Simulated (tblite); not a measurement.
RuNHO3 (charge +1): frequency calculation

RuNHO3, charge +1, multiplicity 2, computed with GFN2-xTB harmonic vibrations, gas phase (tblite 0.8.0).

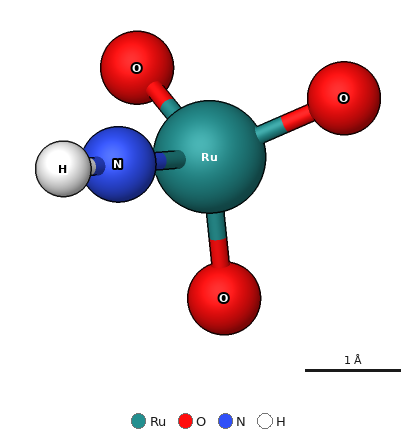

*The structure as given in the input (ball-and-stick view, seen at a tilt). Sticks mark near contacts.*

Input:
```
{"job": {"kind": "ir", "xc": "GFN2-xTB", "basis": "xTB"}, "charge": 1, "multiplicity": 2}
Ru     0.234396     0.414878     0.148685
O      0.181790     0.398152     1.746180
O      1.740610     0.364053    -0.383934
O     -0.550442     1.674194    -0.445188
N     -0.557842    -0.997500    -0.409285
H     -1.036375    -1.850230    -0.745831
```

The first line tells a small driver script what to run in tblite; the rest is the geometry in Å.

Machine: 1 CPU thread, shared host.

Run as:
```bash
OMP_NUM_THREADS=1 python <driver script> task.json out
```

What the program printed:
```
mode    cm-1     km/mol
  1     265.0      6.46
  2     265.2      6.52
  3     282.3      0.87
  4     282.5      0.87
  5     285.2     22.91
  6     469.6    151.12
  7     469.9    149.90
  8     760.7      1.52
  9     787.6      1.81
 10     846.8     10.46
 11     847.1     10.50
 12    3111.7    538.11
ZPE 51.880  H(298)-E 69.816  G(298)-E -25.304 kJ/mol  S 319.04 J/(mol K)
```

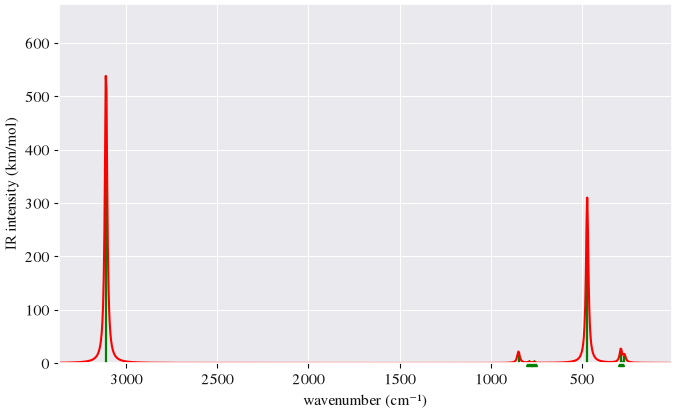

*Harmonic infrared spectrum, unscaled: sticks (degenerate modes added up, dark ones marked on the axis) with a Lorentzian envelope of 16 cm⁻¹ full width, scaled to the tallest stick.*

12 modes from 265 to 3112 cm⁻¹, none imaginary. The strongest line is at 3112 cm⁻¹ (538 km/mol). All modes, in cm⁻¹ (km/mol): 265 (6.5), 265 (6.5), 282 (0.9), 282 (0.9), 285 (23), 470 (151), 470 (150), 761 (1.5), 788 (1.8), 847 (10.5), 847 (10.5), 3112 (538).

Summary:

| quantity | value |
| --- | --- |
| outcome | converged |
| total energy | −488.8479 eV |
| zero-point energy | 12.4000 kcal/mol |
| peak memory | 0.36 GiB |

Timing: the GFN2-xTB harmonic vibrations run behind this (6 atoms in its input) took 0.16 s of wall time on one thread of Intel Xeon Platinum 8375C. The machine was shared, so the time is rough.
